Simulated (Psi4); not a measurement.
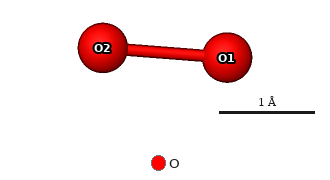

The structure as given in the input (ball-and-stick view, seen at a tilt; atoms are numbered from 1 in the order of the input). Bond lengths as drawn: O–O 1.34 Å.

**Single-point calculation of O$_{2}$ (charge −1)**

O$_{2}$ (superoxide), charge −1, multiplicity 2, SMILES [O][O-], computed with CASSCF/6-31+G**, ROHF (Psi4 1.11).

The geometry comes from this level: GFN2-xTB.

## The input (input.inp)
```
memory 1600 mb

molecule {
  -1 2
  O      0.000000     0.000000     0.000000
  O      0.000000     0.000000     1.341480
  units angstrom
  symmetry c1
}

set basis 6-31+G**
set reference rohf
set scf_type df
set restricted_docc [7]
set mcscf_type df
set mcscf_algorithm ah
set mcscf_maxiter 40
set active [3]
set nat_orbs true
set mcscf_r_convergence 0.0001
set mcscf_e_convergence 1e-07
set d_convergence 1e-05
set maxiter 60

e, wfn = energy("casscf", return_wfn=True)
```

Run as:
```bash
psi4 -i input.inp -o input.out -n 1
```

## What the program printed
```
Psi4 1.11 release

   => Loading Basis Set <=

    Name: 6-31+G**
    Role: ORBITAL
    Keyword: BASIS

         ---------------------------------------------------------
                                   SCF
                             ROHF Reference
                        1 Threads,   1525 MiB Core
         ---------------------------------------------------------

  ==> Geometry <==

    Molecular point group: c1
    Full point group: D_inf_h

    Geometry (in Angstrom), charge = -1, multiplicity = 2:

       Center              X                  Y                   Z               Mass
    ------------   -----------------  -----------------  -----------------  -----------------
         O            0.000000000000     0.000000000000    -0.670740000000    15.994914619570
         O            0.000000000000     0.000000000000     0.670740000000    15.994914619570

  Running in c1 symmetry.

  Rotational constants: A = ************  B =      1.17132  C =      1.17132 [cm^-1]
  Rotational constants: A = ************  B =  35115.33892  C =  35115.33892 [MHz]
  Nuclear repulsion =   25.246251515400900

  Charge       = -1
  Multiplicity = 2
  Electrons    = 17
  Nalpha       = 9
  Nbeta        = 8

  ==> Algorithm <==

  SCF Algorithm Type is DF.
  DIIS enabled.
  MOM disabled.
  Fractional occupation disabled.
  Guess Type is SAD.
  Energy threshold   = 1.00e-08
  Density threshold  = 1.00e-05
  Integral threshold = 1.00e-12

  ==> Primary Basis <==

  Basis Set: 6-31+G**
    Blend: 6-31+G**
    Number of shells: 16
    Number of basis functions: 38
    Number of Cartesian functions: 38
    Spherical Harmonics?: false
    Max angular momentum: 2

   => Loading Basis Set <=

    Name: (6-31+G** AUX)
    Role: JKFIT
    Keyword: DF_BASIS_SCF

  ==> Integral Setup <==

  DFHelper Memory: AOs need 0.003 GiB; user supplied 1.118 GiB.
  SCF_SUBTYPE=INCORE selected. In-core MEM_DF algorithm will be used.
  Using in-core AOs.

  ==> MemDFJK: Density-Fitted J/K Matrices <==

    J tasked:                   Yes
    K tasked:                   Yes
    wK tasked:                   No
    Memory [MiB]:              1144
    Algorithm:                 Core
    Schwarz Cutoff:           1E-12
    Mask sparsity (%):       0.0000
    Fitting Condition:        1E-10

   => Auxiliary Basis Set <=

  Basis Set: (6-31+G** AUX)
    Blend: HEAVY-AUG-CC-PVDZ-JKFIT
    Number of shells: 56
    Number of basis functions: 202
    Number of Cartesian functions: 202
    Spherical Harmonics?: false
    Max angular momentum: 3

  Minimum eigenvalue in the overlap matrix is 1.1475494983E-03.
  Reciprocal condition number of the overlap matrix is 1.9559811054E-04.
    Using symmetric orthogonalization.

  ==> Pre-Iterations <==

  SCF Guess: Superposition of Atomic Densities via on-the-fly atomic UHF (no occupation information).

   -------------------------
    Irrep   Nso     Nmo
   -------------------------
     A         38      38
   -------------------------
    Total      38      38
   -------------------------

  ==> Iterations <==

                           Total Energy        Delta E     RMS |[F,P]|

   @DF-ROHF iter SAD:  -148.50398026126712   -1.48504e+02   0.00000e+00
   @DF-ROHF iter   1:  -149.53784933105720   -1.03387e+00   5.39744e-03 DIIS
   @DF-ROHF iter   2:  -149.57157598452795   -3.37267e-02   2.85516e-03 DIIS
   @DF-ROHF iter   3:  -149.57972309450793   -8.14711e-03   3.84348e-04 DIIS
   @DF-ROHF iter   4:  -149.58004031636216   -3.17222e-04   1.29202e-04 DIIS
   @DF-ROHF iter   5:  -149.58007621163884   -3.58953e-05   1.36248e-05 DIIS
   @DF-ROHF iter   6:  -149.58007670218109   -4.90542e-07   2.69143e-06 DIIS
   @DF-ROHF iter   7:  -149.58007672126215   -1.90811e-08   4.23013e-07 DIIS
   @DF-ROHF iter   8:  -149.58007672205935   -7.97201e-10   9.50153e-08 DIIS
  Energy and wave function converged.

  ==> Post-Iterations <==

    Orbital Energies [Eh]
    ---------------------

    Doubly Occupied:

       1A    -20.324840     2A    -20.324361     3A     -1.150140
       4A     -0.756091     5A     -0.323083     6A     -0.301053
       7A     -0.263240     8A     -0.101894

    Singly Occupied:

       9A      0.130643

    Virtual:

      10A      0.376823    11A      0.412823    12A      0.465051
      13A      0.466029    14A      0.511446    15A      0.512503
      16A      0.529167    17A      0.648372    18A      0.738500
      19A      1.593282    20A      1.663464    21A      1.679243
      22A      1.688986    23A      1.744848    24A      1.750500
      25A      1.770011    26A      2.114196    27A      2.121196
      28A      2.121854    29A      2.240984    30A      2.241058
      31A      2.544794    32A      2.544808    33A      2.903522
      34A      3.134566    35A      3.145063    36A      3.703323
      37A      4.374226    38A      4.780735

    Final Occupation by Irrep:
              A
    DOCC [     8 ]
    SOCC [     1 ]
    NA   [     9 ]
    NB   [     8 ]

  @DF-ROHF Final Energy:  -149.58007672205935

   => Energetics <=

    Nuclear Repulsion Energy =             25.2462515154008997
    One-Electron Energy =                -262.4113065153442221
    Two-Electron Energy =                  87.5849782778839767
    Total Energy =                       -149.5800767220593457

Computation Completed

Properties will be evaluated at   0.000000,   0.000000,   0.000000 [a0]

Properties computed using the SCF density matrix

 Multipole Moments:

 ------------------------------------------------------------------------------------
     Multipole            Electronic (a.u.)      Nuclear  (a.u.)        Total (a.u.)
 ------------------------------------------------------------------------------------

 L = 1.  Multiply by 2.5417464519 to convert [e a0] to [Debye]
 Dipole X            :         -0.0000000            0.0000000           -0.0000000
 Dipole Y            :          0.0000000            0.0000000            0.0000000
 Dipole Z            :         -0.0000000            0.0000000           -0.0000000
 Magnitude           :                                                    0.0000000

 ------------------------------------------------------------------------------------

	total time  =          0 seconds =       0.00 minutes
  Constructing Basis Sets for MCSCF...

   => Loading Basis Set <=

    Name: (6-31+G** AUX)
    Role: JKFIT
    Keyword: DF_BASIS_SCF

         ---------------------------------------------------------
                Multi-Configurational Self-Consistent Field
                            (a 'D E T C I' module)

         ---------------------------------------------------------

Warning: iopen=0,opentype!=closed. Making iopen=1

   ==> Parameters <==

    EX LEVEL       =        3      H0 BLOCKSIZE  =     1000
    VAL EX LEVEL   =        0      H0 GUESS SIZE =     1000
    H0COUPLINGSIZE =        0      H0 COUPLING   =       NO
    MAXITER        =       12      NUM PRINT     =       20
    NUM ROOTS      =        1      ICORE         =        1
    PRINT LVL      =        1      FCI           =      YES
    R CONV         = 1.00e-07      MIXED         =      YES
    E CONV         = 1.00e-06      MIXED4        =      YES
    R4S            =       NO      REPL OTF      =       NO
    DIAG METHOD    =      SEM      FOLLOW ROOT   =        0
    PRECONDITIONER = DAVIDSON      UPDATE        = DAVIDSON
    S              =   0.5000      Ms0           =       NO
    GUESS VECTOR   =  H0BLOCK      OPENTYPE      = HIGHSPIN
    COLLAPSE SIZE  =        1      HD AVG        = EVANGELISTI
    MAX NUM VECS   =       13      REF SYM       =     AUTO
    IOPEN        =      YES

    EX ALLOW       =  1  1  1
    STATE AVERAGE  =  0(1.00)

   ==> CI Orbital and Space information <==

   ------------------------------------
               Space    Total     A
   ------------------------------------
                 Nso       38    38
                 Nmo       38    38
               Ndocc        8     8
               Nsocc        1     1
   ------------------------------------
               MCSCF Spaces
   ------------------------------------
         Frozen DOCC        0     0
     Restricted DOCC        7     7
              Active        3     3
     Restricted UOCC       28    28
         Frozen UOCC        0     0
   ------------------------------------

   ==> Setting up CI strings <==

    There are 3 alpha and 3 beta strings
    The CI space requires 9 (9.00E+00) determinants and 1 blocks

   ==> Setting up DF-MCSCF integrals <==

  DFHelper Memory: AOs need 0.003 GiB; user supplied 1.192 GiB.
  SCF_SUBTYPE=INCORE selected. In-core MEM_DF algorithm will be used.
  Using in-core AOs.

  ==> MemDFJK: Density-Fitted J/K Matrices <==

    J tasked:                   Yes
    K tasked:                   Yes
    wK tasked:                   No
    Memory [MiB]:              1220
    Algorithm:                 Core
    Schwarz Cutoff:           1E-12
    Mask sparsity (%):       0.0000
    Fitting Condition:        1E-10

   => Auxiliary Basis Set <=

  Basis Set: (6-31+G** AUX)
    Blend: HEAVY-AUG-CC-PVDZ-JKFIT
    Number of shells: 56
    Number of basis functions: 202
    Number of Cartesian functions: 202
    Spherical Harmonics?: false
    Max angular momentum: 3

  DFHelper Memory: AOs need 0.003 GiB; user supplied 1.192 GiB.
  SCF_SUBTYPE=INCORE selected. In-core MEM_DF algorithm will be used.
  Using in-core AOs.

   ==> Starting DF-MCSCF iterations <==

           Iter         Total Energy       Delta E   Orb RMS    CI RMS  NCI NORB
   @DF-MCSCF  1:   -149.580093094033   -1.6372e-05  1.63e-05  4.79e-16    1    1  Initial CI
      Warning! Maxstep = 1.09, scaling to 0.50
   @DF-MCSCF  2:   -149.580949242016   -8.5615e-04  3.33e-04  7.95e-13    2    1  TS
   @DF-MCSCF  3:   -149.581792990350   -8.4375e-04  3.44e-04  6.60e-14    2    1  TS
   @DF-MCSCF  4:   -149.581961033974   -1.6804e-04  1.72e-04  3.95e-14    1    1  TS, DIIS
   @DF-MCSCF  5:   -149.581994484910   -3.3451e-05  7.31e-05  7.57e-14    1    1  TS, DIIS
   @DF-MCSCF  6:   -149.582006961089   -1.2476e-05  1.74e-05  8.95e-15    2    1  TS, DIIS
   @DF-MCSCF  7:   -149.582009298431   -2.3373e-06  1.18e-05  1.83e-14    2    5  AH
   @DF-MCSCF  8:   -149.582009657473   -3.5904e-07  4.85e-06  3.66e-13    2    5  AH
   @DF-MCSCF  9:   -149.582009721307   -6.3834e-08  2.06e-06  8.07e-12    2    7  AH

          @DF-MCSCF has converged!

   @DF-MCSCF Final Energy: -149.582009721307259

   Computing CI Natural Orbitals

   ==> Starting CI iterations <==

    H0 Block Eigenvalue = -149.58200972

    Simultaneous Expansion Method (Block Davidson Method)
    Using 1 initial trial vectors

     Iter   Root       Total Energy       Delta E      C RMS

   @CI  0:     0   -149.582009721307   -1.9287E+00   1.1908E-13
    Warning: Norm of correction (root 0) is < 1.0E-13
   @CI  1:     0   -149.582009721307   0.0000E+00   1.0334E-14 c

   ==> Energetics <==

    SCF energy =         -149.580076722059346
    Total MCSCF energy = -149.582009721307259

   ==> MCSCF root 0 information <==

    MCSCF Root 0 energy =  -149.582009721307230

   Active Space Natural occupation numbers:

         A   1.996257         A   1.000000         A   0.003743

   The 9 most important determinants:

    *   1    0.999064  (    0,    0)  8AX 9AA
    *   2    0.043262  (    2,    2)  9AA 10AX
    *   3    0.000000  (    1,    1)  8AA 9AB 10AA
    *   4    0.000000  (    0,    2)  8AA 9AA 10AB
    *   5    0.000000  (    2,    0)  8AB 9AA 10AA
    *   6   -0.000000  (    0,    1)  8AA 9AX

Properties will be evaluated at   0.000000,   0.000000,   0.000000 [a0]

Properties computed using the CASSCF density matrix

 Multipole Moments:

 ------------------------------------------------------------------------------------
     Multipole            Electronic (a.u.)      Nuclear  (a.u.)        Total (a.u.)
 ------------------------------------------------------------------------------------

 L = 1.  Multiply by 2.5417464519 to convert [e a0] to [Debye]
 Dipole X            :          0.0000000            0.0000000            0.0000000
 Dipole Y            :         -0.0000000            0.0000000           -0.0000000
 Dipole Z            :         -0.0000000            0.0000000           -0.0000000
 Magnitude           :                                                    0.0000000

 ------------------------------------------------------------------------------------

    Psi4 run time: 0:00:00.98
```

## Summary

- outcome: converged
- total energy: −149.582010 hartree
- SCF energy: −149.580077 hartree
- CASSCF energy: −149.582010 hartree
- correlation energy: −0.001933 hartree
- basis functions: 38
- hardware: 1 thread of AMD EPYC (Zen 3), 24 GiB of memory available, shared host
- wall time: 2.1 s
- peak memory: 0.16 GiB

## Remarks

Settings chosen away from the usual ones: d_convergence set to 1e-05. The record of the run, not the program, notes: active space taken by orbital order; may be a local solution.
